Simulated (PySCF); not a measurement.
# C4H7FSi2: runs on many settings

Which settings matter for C4H7FSi2 (`FC1=C[SiH2]C=C[SiH2]1`), and how do bad ones show?

Computed with PySCF 2.14.0, with density-fitted response routines of our own, on a single molecule in the gas phase. Atoms are numbered from 0 throughout.

## 1. The molecule as given

14 atoms, charge 0, multiplicity 1; geometry from: GFN2-xTB.

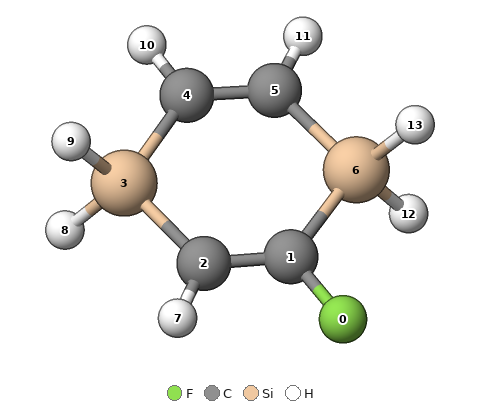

The starting geometry (fluorine green, carbon grey, silicon light orange, hydrogen white), atoms numbered; sticks join atoms by distance.

## 2. Indirect couplings: wB97X-D/def2-SVP

The job: settings as JSON, then the geometry in Å.

```
{"job": {"kind": "j", "xc": "wB97X-D", "basis": "def2-SVP", "scf": {"conv": 1e-08}}, "charge": 0, "multiplicity": 1}
F     -0.062965    -2.964680    -0.250831
C     -0.123848    -1.603051    -0.130199
C     -1.315507    -1.036007     0.002894
Si    -1.558419     0.813753     0.176842
C      0.114370     1.677103     0.134633
C      1.296408     1.077166     0.000105
Si     1.576147    -0.772996    -0.178450
H     -2.192908    -1.672400     0.010820
H     -2.391407     1.307987    -0.930906
H     -2.227938     1.105955     1.453911
H      0.090745     2.759197     0.229170
H      2.194151     1.688850    -0.010073
H      2.216442    -1.087820    -1.462802
H      2.384050    -1.293528     0.932720
```

Method: wB97X-D/def2-SVP indirect spin-spin coupling, non-relativistic, gas phase.

Run with:

```console
OMP_NUM_THREADS=1 python probes_run.py task.json out
```

This one command runs all jobs of the session in turn.

What it wrote:

```text
final grid: 117896 points
cycle   1  E = -834.8923949694  dE =  8.082e-01  |g| = 5.450e-01  |ddm| = 3.845e+00
cycle   2  E = -834.9007882504  dE = -8.393e-03  |g| = 5.792e-01  |ddm| = 9.475e-01
cycle   3  E = -834.9576795293  dE = -5.689e-02  |g| = 5.470e-02  |ddm| = 4.650e-01
cycle   4  E = -834.9583562919  dE = -6.768e-04  |g| = 2.481e-02  |ddm| = 8.060e-02
cycle   5  E = -834.9585220069  dE = -1.657e-04  |g| = 6.595e-03  |ddm| = 3.356e-02
cycle   6  E = -834.9585335345  dE = -1.153e-05  |g| = 2.225e-03  |ddm| = 9.301e-03
cycle   7  E = -834.9585350967  dE = -1.562e-06  |g| = 7.767e-04  |ddm| = 3.182e-03
cycle   8  E = -834.9585353251  dE = -2.284e-07  |g| = 1.398e-04  |ddm| = 1.468e-03
cycle   9  E = -834.9585353352  dE = -1.018e-08  |g| = 6.027e-05  |ddm| = 3.477e-04
cycle  10  E = -834.9585353369  dE = -1.670e-09  |g| = 1.636e-05  |ddm| = 1.346e-04
converged SCF energy = -834.9585353369

Indirect spin-spin couplings (Hz)
  i      j    bonds     total        FC       PSO       DSO        SD
  0 F    1 C    1   -454.775  -447.516    -8.795     0.969     0.567
  0 F    2 C    2     34.653    51.645   -25.258    -0.133     8.398
  0 F    3 Si   3    -30.613   -25.383    -2.826     0.182    -2.587
  0 F    4 C    4     -3.690    -3.488    -0.066    -0.220     0.084
  0 F    5 C    3     20.413    20.670    -0.167    -0.254     0.163
  0 F    6 Si   2    -60.084   -61.855     2.658     0.021    -0.908
  0 F    7 H    3     49.441    56.199    -6.072     0.150    -0.837
  0 F    8 H    4      8.207     8.273     0.766    -0.886     0.053
  0 F    9 H    4      8.200     8.269     0.766    -0.887     0.052
  0 F   10 H    5      3.082     3.750     0.528    -1.155    -0.040
  0 F   11 H    4      8.731     9.005     0.717    -1.223     0.232
  0 F   12 H    3     -4.469    -4.794     0.698    -0.145    -0.228
  0 F   13 H    3     -4.428    -4.753     0.699    -0.144    -0.229
  1 C    2 C    1    171.644   179.969    -8.602     0.276         -
  1 C    3 Si   2     -5.241    -5.158    -0.081    -0.017     0.015
  1 C    4 C    3      0.149     0.188    -0.077     0.038         -
  1 C    5 C    2      6.923     6.973    -0.089     0.039         -
  1 C    6 Si   1    -91.495   -91.375     1.172    -0.147    -1.145
  1 C    7 H    2    -13.101   -11.359    -1.527    -0.214         -
  1 C    8 H    3      6.351     6.498     0.051    -0.199         -
  1 C    9 H    3      6.376     6.524     0.052    -0.201         -
  1 C   10 H    4     -1.300    -1.163     0.113    -0.250         -
  1 C   11 H    3      7.780     7.940     0.130    -0.290         -
  1 C   12 H    2      0.415     0.509    -0.085    -0.009         -
  1 C   13 H    2      0.409     0.502    -0.085    -0.009         -
  2 C    3 Si   1    -74.982   -75.392     1.514    -0.114    -0.990
  2 C    4 C    2      2.722     2.843    -0.129     0.008         -
  2 C    5 C    3     -0.511    -0.452    -0.069     0.011         -
  2 C    6 Si   2     -9.417    -8.925    -0.366     0.007    -0.134
  2 C    7 H    1    195.178   194.070     0.094     1.014         -
  2 C    8 H    2      2.579     2.743    -0.063    -0.101         -
  2 C    9 H    2      2.626     2.791    -0.063    -0.101         -
  2 C   10 H    3      5.317     5.557     0.112    -0.353         -
  2 C   11 H    4     -0.887    -0.708     0.129    -0.308         -
  2 C   12 H    3      3.568     3.681     0.155    -0.268         -
  2 C   13 H    3      3.566     3.679     0.155    -0.268         -
  3 Si   4 C    1    -77.229   -77.457     1.445    -0.105    -1.112
  3 Si   5 C    2     -1.052    -0.883    -0.096     0.009    -0.082
  3 Si   6 Si   3      7.066     7.245    -0.167     0.001    -0.012
  3 Si   7 H    2     -0.098    -0.315     0.144     0.126    -0.053
  3 Si   8 H    1   -166.372  -166.564     0.716    -0.267    -0.257
  3 Si   9 H    1   -166.496  -166.690     0.717    -0.267    -0.255
  3 Si  10 H    2     -4.393    -4.588     0.104     0.126    -0.035
  3 Si  11 H    3    -11.779   -11.827    -0.207     0.275    -0.020
  3 Si  12 H    4      0.935     0.813    -0.057     0.163     0.016
  3 Si  13 H    4      0.935     0.813    -0.057     0.163     0.016
  4 C    5 C    1    160.300   169.770    -9.662     0.193         -
  4 C    6 Si   2     -0.084     0.230    -0.217     0.007    -0.103
  4 C    7 H    3      4.905     5.146     0.116    -0.357         -
  4 C    8 H    2      2.464     2.645    -0.058    -0.123         -
  4 C    9 H    2      2.482     2.664    -0.058    -0.124         -
  4 C   10 H    1    192.116   191.496    -0.248     0.868         -
  4 C   11 H    2    -10.091    -8.151    -1.555    -0.385         -
  4 C   12 H    3      5.149     5.336     0.081    -0.268         -
  4 C   13 H    3      5.157     5.344     0.081    -0.268         -
  5 C    6 Si   1    -79.362   -79.659     1.518    -0.108    -1.113
  5 C    7 H    4     -0.863    -0.688     0.139    -0.314         -
  5 C    8 H    3      5.520     5.707     0.082    -0.269         -
  5 C    9 H    3      5.528     5.716     0.082    -0.270         -
  5 C   10 H    2     -9.881    -7.946    -1.556    -0.380         -
  5 C   11 H    1    192.529   191.813    -0.158     0.875         -
  5 C   12 H    2      2.777     2.970    -0.055    -0.139         -
  5 C   13 H    2      2.758     2.951    -0.055    -0.138         -
  6 Si   7 H    3     -4.606    -4.598    -0.240     0.285    -0.053
  6 Si   8 H    4      1.580     1.467    -0.065     0.162     0.016
  6 Si   9 H    4      1.570     1.457    -0.065     0.163     0.015
  6 Si  10 H    3    -11.529   -11.568    -0.214     0.270    -0.017
  6 Si  11 H    2     -4.005    -4.190     0.117     0.115    -0.047
  6 Si  12 H    1   -172.463  -172.669     0.785    -0.293    -0.286
  6 Si  13 H    1   -172.437  -172.640     0.785    -0.293    -0.288
  7 H    8 H    3      0.579     0.759     0.245    -0.424         -
  7 H    9 H    3      0.583     0.761     0.243    -0.421         -
  7 H   11 H    5     -0.603     0.036     0.862    -1.501         -
  7 H   12 H    4     -0.888    -0.299     0.707    -1.295         -
  7 H   13 H    4     -0.885    -0.298     0.706    -1.294         -
  8 H    9 H    2      0.611     2.029     0.495    -1.912         -
  8 H   10 H    3      0.363     0.535     0.263    -0.436         -
  8 H   11 H    4     -1.236    -0.664     0.645    -1.216         -
  8 H   12 H    5      1.395     1.796     0.219    -0.620         -
  8 H   13 H    5      1.668     2.503     0.443    -1.279         -
  9 H   10 H    3      0.353     0.525     0.262    -0.434         -
  9 H   11 H    4     -1.226    -0.654     0.645    -1.218         -
  9 H   12 H    5      1.652     2.488     0.443    -1.279         -
  9 H   13 H    5      1.382     1.785     0.220    -0.624         -
 10 H   11 H    3     13.262    13.536    -0.089    -0.185         -
 10 H   12 H    4     -1.396    -0.816     0.638    -1.218         -
 10 H   13 H    4     -1.406    -0.826     0.638    -1.218         -
 11 H   12 H    3      0.271     0.489     0.266    -0.485         -
 11 H   13 H    3      0.269     0.487     0.266    -0.484         -
 12 H   13 H    2      1.375     2.827     0.465    -1.916         -
```

It took 39 s on 1 thread of Intel Xeon at 2.60GHz, shared host; peak memory 0.77 GiB.

The basis is not made for couplings: without tight functions at the nuclei these values are rough.

Beyond four bonds or across contacts, the largest of 1 Hz or more: F0–H10 3.1 Hz, H8–H13 1.7 Hz, H9–H12 1.7 Hz, H8–H12 1.4 Hz.

Couplings of 1 Hz or more over one to four bonds, nine at most for each number, with means over like pairs (isotopes 13C, 19F, 1H, 29Si):

```
   pair  bonds  J (Hz)  Fermi contact (Hz)  dihedral (°)
  F0–C1      1  -454.8              -447.5             –
  C2–H7      1   195.2               194.1             –
 C5–H11      1   192.5               191.8             –
 C4–H10      1   192.1               191.5             –
Si6–H12      1  -172.4              -172.7             –
  C1–C2      1   171.6               180.0             –
 Si3–H8      1  -166.4              -166.6             –
  C4–C5      1   160.3               169.8             –
 C1–Si6      1   -91.5               -91.4             –
 F0–Si6      2   -60.1               -61.9             –
  F0–C2      2    34.7                51.6             –
  C1–H7      2   -13.1               -11.4             –
 C4–H11      2   -10.1                -8.2             –
 C5–H10      2    -9.9                -7.9             –
 C2–Si6      2    -9.4                -8.9             –
  C1–C5      2     6.9                 7.0             –
 C1–Si3      2    -5.2                -5.2             –
Si3–H10      2    -4.4                -4.6             –
  F0–H7      3    49.4                56.2             0
 F0–Si3      3   -30.6               -25.4          -180
  F0–C5      3    20.4                20.7          -180
H10–H11      3    13.3                13.5             0
Si3–H11      3   -11.8               -11.8           180
Si6–H10      3   -11.5               -11.6          -180
 C1–H11      3     7.8                 7.9           180
Si3–Si6      3     7.1                 7.2             –
  C1–H8      3     6.4                 6.5           120
 F0–H11      4     8.7                 9.0             –
  F0–H8      4     8.2                 8.3             –
  F0–C4      4    -3.7                -3.5             –
 Si6–H8      4     1.6                 1.5             –
H10–H12      4    -1.4                -0.8             –
 C1–H10      4    -1.3                -1.2             –
 H8–H11      4    -1.2                -0.7             –
```

The spin-dipole term was solved for some atoms only; pairs without it lack that part.

## 3. Indirect couplings: BP86/6-31G*

The job, as its differences from that of step 2:

```diff
@@ -1,2 +1,2 @@
-{"job": {"kind": "j", "xc": "wB97X-D", "basis": "def2-SVP", "scf": {"conv": 1e-08}}, "charge": 0, "multiplicity": 1}
+{"job": {"kind": "j", "xc": "BP86", "basis": "6-31G*", "grid": 4, "scf": {"conv": 1e-06}}, "charge": 0, "multiplicity": 1}
 F     -0.062965    -2.964680    -0.250831
```

Method: BP86/6-31G* indirect spin-spin coupling, non-relativistic, gas phase.

What it wrote:

```text
final grid: 311064 points
cycle   1  E = -835.3172510644  dE =  6.367e-01  |g| = 6.672e-01  |ddm| = 3.654e+00
cycle   2  E = -835.1333451470  dE =  1.839e-01  |g| = 1.095e+00  |ddm| = 1.586e+00
cycle   3  E = -835.4125825276  dE = -2.792e-01  |g| = 1.703e-01  |ddm| = 1.107e+00
cycle   4  E = -835.4190888142  dE = -6.506e-03  |g| = 8.736e-02  |ddm| = 2.413e-01
cycle   5  E = -835.4211307168  dE = -2.042e-03  |g| = 2.646e-02  |ddm| = 1.060e-01
cycle   6  E = -835.4212764827  dE = -1.458e-04  |g| = 7.645e-03  |ddm| = 2.858e-02
cycle   7  E = -835.4212924151  dE = -1.593e-05  |g| = 2.287e-03  |ddm| = 1.107e-02
cycle   8  E = -835.4212938173  dE = -1.402e-06  |g| = 7.036e-04  |ddm| = 2.681e-03
cycle   9  E = -835.4212939258  dE = -1.085e-07  |g| = 3.314e-04  |ddm| = 9.019e-04
converged SCF energy = -835.4212939258

Indirect spin-spin couplings (Hz)
  i      j    bonds     total        FC       PSO       DSO        SD
  0 F    1 C    1   -315.369  -303.609   -13.598     0.999     0.839
  0 F    2 C    2     -5.171    13.329   -25.378    -0.123     7.002
  0 F    3 Si   3    -17.860   -11.458    -3.681     0.180    -2.902
  0 F    4 C    4     -1.602    -1.222    -0.198    -0.219     0.038
  0 F    5 C    3      8.506     8.796    -0.235    -0.252     0.197
  0 F    6 Si   2    -30.528   -32.560     3.198     0.017    -1.183
  0 F    7 H    3     32.130    40.181    -7.162     0.181    -1.071
  0 F    8 H    4      4.823     5.115     0.513    -0.874     0.069
  0 F    9 H    4      4.818     5.111     0.513    -0.875     0.068
  0 F   10 H    5      2.954     3.866     0.294    -1.146    -0.061
  0 F   11 H    4      7.277     7.769     0.507    -1.212     0.213
  0 F   12 H    3     -2.158    -2.195     0.384    -0.124    -0.223
  0 F   13 H    3     -2.160    -2.198     0.385    -0.123    -0.224
  1 C    2 C    1     71.193    78.154    -7.241     0.280         -
  1 C    3 Si   2     -6.194    -6.132    -0.068    -0.018     0.024
  1 C    4 C    3     -0.046    -0.009    -0.075     0.038         -
  1 C    5 C    2      3.737     3.789    -0.091     0.039         -
  1 C    6 Si   1    -72.889   -72.975     1.334    -0.148    -1.101
  1 C    7 H    2     -7.798    -6.295    -1.300    -0.203         -
  1 C    8 H    3      4.448     4.609     0.035    -0.195         -
  1 C    9 H    3      4.469     4.631     0.035    -0.197         -
  1 C   10 H    4     -1.082    -0.936     0.101    -0.248         -
  1 C   11 H    3      6.321     6.491     0.118    -0.288         -
  1 C   12 H    2     -0.179    -0.059    -0.117    -0.003         -
  1 C   13 H    2     -0.195    -0.075    -0.117    -0.002         -
  2 C    3 Si   1    -61.887   -62.509     1.700    -0.114    -0.965
  2 C    4 C    2      1.119     1.244    -0.133     0.007         -
  2 C    5 C    3     -0.676    -0.618    -0.068     0.010         -
  2 C    6 Si   2    -10.113    -9.535    -0.453     0.008    -0.133
  2 C    7 H    1    148.700   147.359     0.280     1.060         -
  2 C    8 H    2      1.750     1.931    -0.085    -0.096         -
  2 C    9 H    2      1.777     1.958    -0.085    -0.096         -
  2 C   10 H    3      4.191     4.446     0.097    -0.351         -
  2 C   11 H    4     -0.781    -0.588     0.115    -0.307         -
  2 C   12 H    3      2.510     2.641     0.135    -0.266         -
  2 C   13 H    3      2.508     2.639     0.135    -0.265         -
  3 Si   4 C    1    -63.378   -63.802     1.619    -0.105    -1.091
  3 Si   5 C    2     -2.736    -2.604    -0.072     0.009    -0.069
  3 Si   6 Si   3      7.664     7.816    -0.138     0.000    -0.015
  3 Si   7 H    2     -2.500    -2.828     0.282     0.122    -0.076
  3 Si   8 H    1   -170.945  -171.145     1.006    -0.293    -0.514
  3 Si   9 H    1   -171.020  -171.219     1.007    -0.293    -0.515
  3 Si  10 H    2     -8.212    -8.489     0.224     0.122    -0.069
  3 Si  11 H    3    -15.240   -15.332    -0.150     0.274    -0.032
  3 Si  12 H    4      0.874     0.707    -0.012     0.162     0.018
  3 Si  13 H    4      0.876     0.709    -0.012     0.162     0.018
  4 C    5 C    1     69.258    77.438    -8.374     0.193         -
  4 C    6 Si   2     -1.882    -1.565    -0.226     0.008    -0.098
  4 C    7 H    3      3.664     3.918     0.102    -0.356         -
  4 C    8 H    2      1.696     1.894    -0.080    -0.118         -
  4 C    9 H    2      1.718     1.917    -0.080    -0.119         -
  4 C   10 H    1    145.098   144.267    -0.082     0.913         -
  4 C   11 H    2     -6.150    -4.397    -1.377    -0.375         -
  4 C   12 H    3      3.904     4.105     0.065    -0.266         -
  4 C   13 H    3      3.908     4.108     0.065    -0.266         -
  5 C    6 Si   1    -63.408   -63.853     1.657    -0.108    -1.103
  5 C    7 H    4     -0.755    -0.571     0.129    -0.313         -
  5 C    8 H    3      4.372     4.575     0.065    -0.267         -
  5 C    9 H    3      4.385     4.588     0.065    -0.268         -
  5 C   10 H    2     -5.857    -4.109    -1.377    -0.371         -
  5 C   11 H    1    144.596   143.683    -0.007     0.919         -
  5 C   12 H    2      1.843     2.052    -0.076    -0.133         -
  5 C   13 H    2      1.838     2.047    -0.076    -0.133         -
  6 Si   7 H    3     -5.979    -5.992    -0.201     0.283    -0.069
  6 Si   8 H    4      1.712     1.557    -0.022     0.161     0.017
  6 Si   9 H    4      1.702     1.546    -0.023     0.161     0.017
  6 Si  10 H    3    -14.767   -14.852    -0.156     0.269    -0.027
  6 Si  11 H    2     -7.373    -7.639     0.236     0.111    -0.080
  6 Si  12 H    1   -176.899  -177.124     1.091    -0.319    -0.546
  6 Si  13 H    1   -176.909  -177.135     1.092    -0.319    -0.547
  7 H    8 H    3      0.449     0.750     0.099    -0.401         -
  7 H    9 H    3      0.453     0.753     0.098    -0.398         -
  7 H   10 H    4      0.510     1.332     0.746    -1.569         -
  7 H   11 H    5     -0.705     0.007     0.779    -1.491         -
  7 H   12 H    4     -0.775    -0.114     0.622    -1.282         -
  7 H   13 H    4     -0.775    -0.116     0.622    -1.281         -
  8 H    9 H    2      0.057     1.713     0.189    -1.844         -
  8 H   10 H    3      0.038     0.324     0.126    -0.412         -
  8 H   11 H    4     -1.148    -0.498     0.553    -1.203         -
  8 H   12 H    5      2.115     2.557     0.169    -0.611         -
  8 H   13 H    5      2.567     3.453     0.382    -1.268         -
  9 H   10 H    3      0.040     0.325     0.125    -0.410         -
  9 H   11 H    4     -1.130    -0.479     0.553    -1.204         -
  9 H   12 H    5      2.545     3.431     0.382    -1.268         -
  9 H   13 H    5      2.096     2.540     0.170    -0.614         -
 10 H   11 H    3     16.244    16.698    -0.310    -0.145         -
 10 H   12 H    4     -1.492    -0.832     0.545    -1.205         -
 10 H   13 H    4     -1.492    -0.832     0.545    -1.205         -
 11 H   12 H    3     -0.023     0.314     0.123    -0.460         -
 11 H   13 H    3     -0.021     0.315     0.123    -0.460         -
 12 H   13 H    2      0.962     2.664     0.146    -1.848         -
```

Wall time 40 s (1 thread of Intel Xeon at 2.60GHz, shared host).

This basis has no tight s functions, so the Fermi-contact terms are rough.

Key values: J(F0,C1) -315.4 Hz, J(Si6,H12) -176.9 Hz, J(Si3,H8) -171.0 Hz (means over like pairs).

[end of part 1 of 2]
